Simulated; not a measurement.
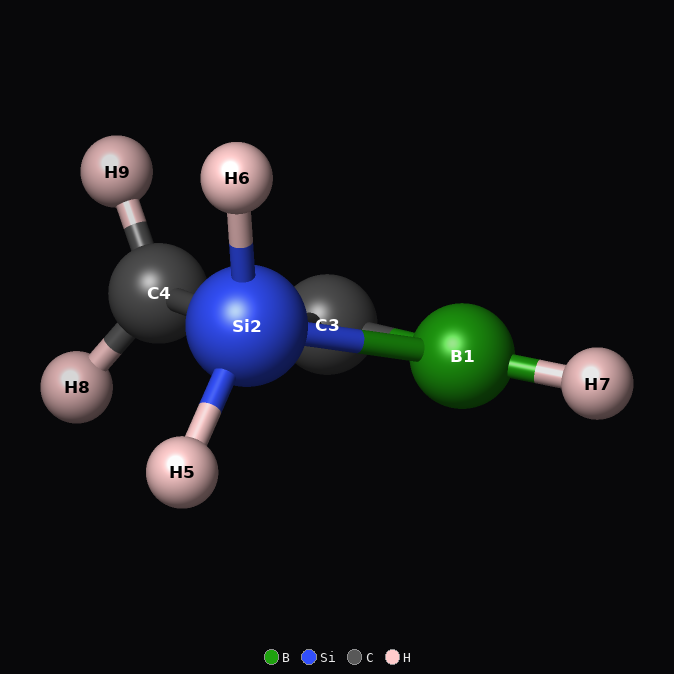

Atoms carry their numbers in the input. The computed structure is the end point of a PBE0-D4/def2-TZVP optimisation. No frequency run is at hand to confirm it as a minimum.

Estimate the angles B1–Si2–C3, B1–Si2–C4, B1–C3–Si2, Si2–B1–C3, Si2–B1–H7, Si2–C3–C4, Si2–C4–C3, Si2–C4–H8, C3–B1–H7, C3–Si2–H5, C3–C4–H8, C4–Si2–H5.

```json
{"angle": "B1–Si2–C3", "degrees": "39.5"}
{"angle": "B1–Si2–C4", "degrees": "82.9"}
{"angle": "B1–C3–Si2", "degrees": "77.6"}
{"angle": "Si2–B1–C3", "degrees": "62.9"}
{"angle": "Si2–B1–H7", "degrees": "136.2"}
{"angle": "Si2–C3–C4", "degrees": "69.5"}
{"angle": "Si2–C4–C3", "degrees": "67.1"}
{"angle": "Si2–C4–H8", "degrees": "115.1"}
{"angle": "C3–B1–H7", "degrees": "161.0"}
{"angle": "C3–Si2–H5", "degrees": "122.6"}
{"angle": "C3–C4–H8", "degrees": "118.8"}
{"angle": "C4–Si2–H5", "degrees": "112.1"}
```

The PBE0-D4/def2-TZVP run behind this (9 atoms in its input) needed 33 s (wall time) on 2 threads of Arm Neoverse V1. The host was shared, so the time is rough. The program was a development build.
